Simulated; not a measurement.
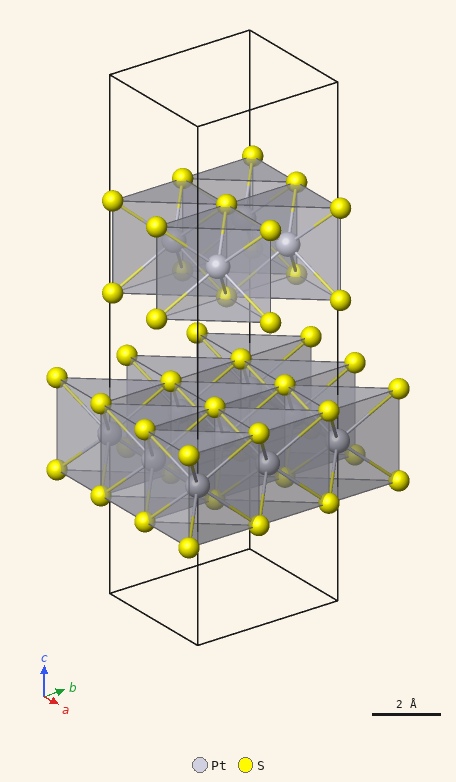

Figure 1. The input geometry (polyhedral view of the 2 × 2 repeat of the cell, with the vacuum cut short, seen slightly off an axis; polyhedra are completed across the faces of the cell).

**Single-point calculation of PtS2**

The run: single-point calculation of PtS2 (slab, 6 atoms in the cell). Method and program: DFT, PBE, dispersion d3bj, plane waves, PAW, no spin polarisation.

Figures and captions count atoms from 1; the log counts them from 0 in places.

**Input file**
```yaml
crystal:
  lattice:
    - [3.4282869425, 0.0, 0.0]
    - [-1.7141434713, 2.9689835837, 0.0]
    - [0.0, 0.0, 23.1700243404]
  atoms:
    - { symbol: Pt, position: [0.0, 0.0, 0.2553949015] }
    - { symbol: S, position: [0.3333333333, 0.6666666667, 0.3165733476] }
    - { symbol: S, position: [0.3333333333, 0.6666666667, 0.1942164554] }
    - { symbol: Pt, position: [0.6666666667, 1.5, 0.5197456023] }
    - { symbol: S, position: [0.3333333333, 0.8333333333, 0.5809240484] }
    - { symbol: S, position: [0.3333333333, 0.8333333333, 0.4585671562] }
basis:
  ecutwfc: 420
kpoints:
  mp_grid: { grid: [12, 12, 1] }
hamiltonian:
  xc: pbe
  dispersion: d3bj
scf:
  occupations: { method: gaussian, width: 0.1 }
  initial_density: { chi_scale: 0.1 }
output:
  forces: true
  eigenvalues: true
efield:
  axis: 3
  dipole_correction: true
  ramp_width: 0.04
```

Machine: 1 thread of Intel Xeon @ 2.90GHz (Ice Lake), 64 GiB of memory available, shared host.

Command:
```bash
dft run input.yaml --threads 1 --pin off --max-ram 3072MiB --backend cpu --events-out ev --progress --plain --runs-dir out
```

**Log**
```
Engine: dft, x86_64-unknown-linux-gnu
Pseudopotentials: kind: paw
Pseudopotential: Pt, paw, valence charge 18, recommended cutoff 420 eV (normal), Pt.paw
Pseudopotential: S, paw, valence charge 6, recommended cutoff 420 eV (normal), S.paw
Functional definition: PBE
  parameter kappa = 0.804
  parameter beta = 0.06672455060314922
  exchange = pbe_x(kappa = kappa, mu = beta*pi^2/3)
  correlation = pbe_c(beta = beta)
Crystal: 6 atoms, lattice volume = 235.837 Å³
Basis set: ecut = 420 eV, 4565 PW (Γ), exchange–correlation on 48×48×320 points (8 copies of the dense FFT grid, shifted against one another)
Bands: 36, of which v1, the nominal top of the filled ones, is band 30 counted from 1 (29 counted from 0)
Symmetry: 1 space group operations
k-points: 74 of 144 (time reversal used)
Non-local potential: Pt, projectors of the file, l = 0: 3, l = 1: 2, l = 2: 2, l = 3: 1
Non-local potential: S, projectors of the file, l = 0: 2, l = 1: 2, l = 2: 2
PAW form: soft (Blöchl's): semilocal exchange-correlation on the pseudo side does not see the compensation charge
PAW one-centre angular grid: Pt, 590 points (default); XC on 64 Gauss nodes
PAW one-centre angular grid: S, 110 points (default); XC on 64 Gauss nodes
Initial density: superposition of atomic densities (chi_scale 0.1, normalization cell, long waves kept (reshape's long-wave potential 0.19 eV rms))
Initial wavefunctions: pseudopotential atomic-orbital guess
Functional: x = pbe(κ = 0.804, μ = 0.2195149727645171), c = pbe(β = 0.06672455060314922)
SCF iter   1: F=—  HF=-28655.584585 eV  |F-HF|=—  |Δ(HF+E_count)|=         —  Δρ=4.49e-2  dr2=3.59e0  ethr=3.10e-3  p=-0.000 e·Å  D=-4.20e-5 V/Å  ΔV_dip=0.00 eV  dr2_dipole=7.68e-6  V_vac-E_F(+/−)=5.31/5.31 eV  ⟨swp⟩=9.1  Hψ=13577  notcnv=0
efield: sawtooth ramp at fractional position 0.8676 (placed from the atoms, in the widest stretch of the axis that holds none; the zero of the levels goes with the place), width 0.0400; the density the first Hamiltonian is built on has a dipole p = -0.000 e·Å; the dipole correction subtracts the counter field D = -4.20e-5 V/Å, which shifts the + side's vacuum level by +0.00 eV against the − side's; the planar-averaged density in the ramp window peaks in size at 3.2e-6 e/Å³
preconditioner: auto → LDOS  [metal: Δε(μ)=0.024 eV  Ē_g=7.775 eV  σ=0.100 eV  W_gap=0.13  n_scr=34 (ndim 8)  ℏωp=16.0 eV  f_vac=0.476  D(μ)=4.59/eV (n_scr^D=12)  β→1.0]
SCF iter   2: F=—  HF=-28655.056978 eV  |F-HF|=—  |Δ(HF+E_count)|=   5.28e-1  Δρ=1.24e-2  dr2=6.08e-1  ethr=3.10e-3  p=-0.000 e·Å  D=-1.20e-4 V/Å  ΔV_dip=0.00 eV  dr2_dipole=1.17e-5  V_vac-E_F(+/−)=5.12/5.11 eV  ⟨swp⟩=2.2  Hψ=5714  notcnv=0  defer=64
SCF iter   3: F=—  HF=-28654.939047 eV  |F-HF|=—  |Δ(HF+E_count)|=   1.18e-1  Δρ=6.14e-3  dr2=1.49e-1  ethr=1.01e-3  p=0.000 e·Å  D=4.69e-5 V/Å  ΔV_dip=-0.00 eV  dr2_dipole=9.37e-7  V_vac-E_F(+/−)=5.29/5.29 eV  ⟨swp⟩=3.0  Hψ=5410  notcnv=0  defer=64
SCF iter   4: F=—  HF=-28654.896953 eV  |F-HF|=—  |Δ(HF+E_count)|=   4.21e-2  Δρ=2.07e-3  dr2=9.94e-3  ethr=2.48e-4  p=-0.000 e·Å  D=-1.03e-5 V/Å  ΔV_dip=0.00 eV  dr2_dipole=1.23e-7  V_vac-E_F(+/−)=5.26/5.26 eV  ⟨swp⟩=2.0  Hψ=4762  notcnv=0  defer=61
SCF iter   5: F=—  HF=-28654.894054 eV  |F-HF|=—  |Δ(HF+E_count)|=   2.90e-3  Δρ=4.46e-4  dr2=5.94e-4  ethr=1.66e-5  p=0.000 e·Å  D=1.24e-5 V/Å  ΔV_dip=-0.00 eV  dr2_dipole=1.37e-8  V_vac-E_F(+/−)=5.25/5.25 eV  ⟨swp⟩=2.1  Hψ=4363  notcnv=0  defer=61
SCF iter   6: F=—  HF=-28654.894005 eV  |F-HF|=—  |Δ(HF+E_count)|=   4.83e-5  Δρ=5.76e-5  dr2=1.45e-5  ethr=9.91e-7  p=-0.000 e·Å  D=-7.72e-6 V/Å  ΔV_dip=0.00 eV  dr2_dipole=3.45e-9  V_vac-E_F(+/−)=5.25/5.25 eV  ⟨swp⟩=2.0  Hψ=4631  notcnv=0  defer=61
SCF iter   7: F=—  HF=-28654.893779 eV  |F-HF|=—  |Δ(HF+E_count)|=   2.26e-4  Δρ=1.64e-5  dr2=6.39e-7  ethr=2.42e-8  p=0.000 e·Å  D=4.38e-7 V/Å  ΔV_dip=-0.00 eV  dr2_dipole=8.25e-10  V_vac-E_F(+/−)=5.25/5.25 eV  ⟨swp⟩=2.1  Hψ=4062  notcnv=0  defer=61
SCF iter   8: F=-28654.893780 eV  HF=-28654.893780 eV  |F-HF|=3.20e-9  |Δ(HF+E_count)|=   7.88e-7  Δρ=4.33e-6  dr2=4.78e-8  ethr=1.67e-10  p=-0.000 e·Å  D=-8.64e-7 V/Å  ΔV_dip=0.00 eV  dr2_dipole=7.80e-12  V_vac-E_F(+/−)=5.25/5.25 eV  ⟨swp⟩=11.5  Hψ=14467  notcnv=0
SCF 1 converged in 8 iterations: F = -28654.893780 eV  dr2 = 4.78e-8
  greatest PAW one-centre occupation: 1.000 electrons in one spin orbital (limit 2), on the Pt atom at site 0 (counted from 0), in its partial waves of l = 0
```

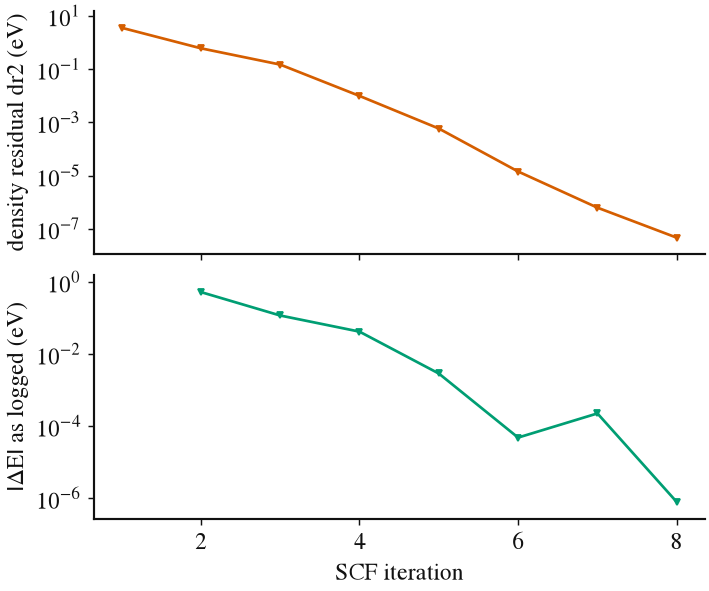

Figure 2. Convergence of the self-consistent field: density residual dr2 and size of the energy change against the SCF iteration. The residual falls at every step.

```
SCF converged after 8 iterations
Free energy (F): -28654.893780 eV
Harris-Foulkes:  -28654.893780 eV  (|F-HF|=3.20e-9)
Internal energy: -28654.875054 eV  (E = F + TS)
E sigma→0 (E₀):  -28654.884417 eV
Entropy (-TS):   -0.018725 eV (-3.121 meV/atom)
Fermi energy:    2.455334 eV
Dipole field:    D = -0.000004 V/Å  (p = -0.000006 e·Å, saw-weighted, corrected)
Work function:   Φ+ = 5.2516 eV   Φ− = 5.2515 eV
Levels:          The Fermi level and band energies are counted from a zero that moves with the ramp; work functions are not
--- Per-component energies (eV) ---
  E_band       = -1143.146976
  E_kinetic    = 1695.532377
  E_local      = -40176.497908  (includes V_loc(G=0)·N_el)
  E_nonlocal   = 514.954546
  E_hartree    = 19184.805249
  E_xc         = -907.983485
  E_vxc        = -950.131050  (∫ρ·V_xc dr)
  E_paw        = -21308.800830  (= ΣΔE_a)
  E_vpaw       = -596.593736  (= ΣTr[D̂ρ^β])
  E_aug_tail   = 0.000416  (compensation charges beyond the density's cutoff)
  E_efield     = 0.000000  (sawtooth field / dipole correction)
  E_vefield    = 0.000000  (∫n·V_field dr)
  E_ewald      = 12345.064789
  E_disp       = -1.950208  (pairwise vdW)
  E_smearing   = -0.018725  (= −TS)
  E_closure    = -0.000000  (closes the sum)
  Σ components = -28654.893780   (vs F -28654.893780, Δ=0.00e0)
--- Forces (eV/Å), atoms counted from 1 ---
  atom   1  Pt     0.01908907    -0.01828076     0.42685720
  atom   2  S     -0.00345104    -0.00805499    -0.04616054
  atom   3  S     -0.00779254     0.01061714    -0.17734449
  atom   4  Pt    -0.01908872     0.01828034    -0.42683257
  atom   5  S      0.00779237    -0.01061711     0.17735248
  atom   6  S      0.00345079     0.00805512     0.04612827
  max |Σ_I F_I| component: 3.64e-7 eV/Å
--- Band table (eV; the first three rows and the last of 74) ---
  k-point 0: bands = ["-96.7725", "-96.7724", "-51.2558", "-51.2558", "-50.8679", "-50.8679", "-50.8653", "-50.8653", "-12.8835", "-12.8102", "-11.0096", "-10.8649", "-4.5701", "-4.1964", "-2.9902", "-2.9893", "-2.9859", "-2.9844", "-2.2560", "-2.2524", "-2.2504", "-2.2488", "-0.4199", "0.0502", "0.2971", "1.2024", "2.7091", "2.7306", "2.7764", "2.7944", "3.1126", "3.1239", "3.1541", "3.1689", "5.6101", "5.8461"]
  k-point 1: bands = ["-96.7724", "-96.7724", "-51.2555", "-51.2555", "-50.8688", "-50.8687", "-50.8672", "-50.8672", "-12.8069", "-12.7334", "-10.9799", "-10.8384", "-4.4887", "-4.1178", "-3.1018", "-3.0921", "-2.9095", "-2.9040", "-2.3447", "-2.3314", "-2.3238", "-2.3144", "-0.4398", "-0.0424", "0.3559", "1.2113", "2.4961", "2.6015", "2.7871", "2.8393", "2.8768", "2.9360", "2.9863", "3.0205", "6.0231", "6.2200"]
  k-point 2: bands = ["-96.7723", "-96.7723", "-51.2547", "-51.2547", "-50.8737", "-50.8737", "-50.8695", "-50.8695", "-12.5891", "-12.5153", "-10.8966", "-10.7643", "-4.2842", "-3.9454", "-3.3603", "-3.3110", "-2.6781", "-2.6697", "-2.5555", "-2.5217", "-2.5140", "-2.4787", "-0.6076", "-0.3474", "0.4511", "1.0442", "2.1135", "2.3359", "2.3494", "2.5470", "2.5947", "2.6305", "3.0606", "3.1143", "6.8523", "6.9973"]
  k-point 73: bands = ["-96.7717", "-96.7717", "-51.2516", "-51.2516", "-50.8998", "-50.8998", "-50.8736", "-50.8736", "-11.5167", "-11.4488", "-10.5125", "-10.4246", "-4.6803", "-4.6803", "-3.2660", "-3.2395", "-3.1695", "-3.1556", "-3.1382", "-3.0784", "-1.2572", "-1.2372", "-0.8495", "-0.5381", "-0.4713", "-0.1617", "0.4375", "0.5376", "0.8188", "0.8597", "3.4015", "3.5828", "3.7513", "3.8641", "5.7309", "6.1691"]
```

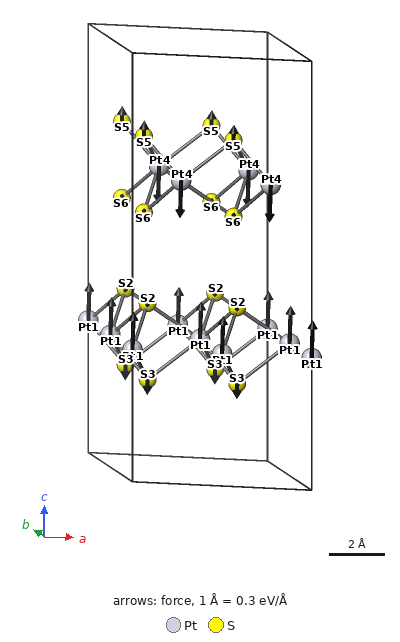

Figure 3. Forces on the atoms as black arrows (ball-and-stick view of the 2 × 2 repeat of the cell, with the vacuum cut short, seen slightly off an axis; atoms are numbered from 1 in the order of the input). The largest act on Pt1, Pt4 (0.43 eV/Å); S3, S5 (0.18 eV/Å). The geometry is not a stationary point of this energy.

**Results in brief**

```json
{"quantity": "outcome", "value": "converged"}
{"quantity": "electrons treated", "value": "60"}
{"quantity": "free energy", "value": "−28654.8938 eV"}
{"quantity": "Fermi energy", "value": "2.455 eV"}
{"quantity": "gap on the k-point mesh", "value": "none (metallic)"}
{"quantity": "largest force (length of the vector)", "value": "0.428 eV/Å"}
{"quantity": "wall time", "value": "44 s"}
{"quantity": "peak memory", "value": "0.73 GiB"}
```

**Notes**

Settings chosen away from the usual ones: scf.initial_density.chi_scale set to 0.1. Spin–orbit coupling is left out, which matters for Pt.
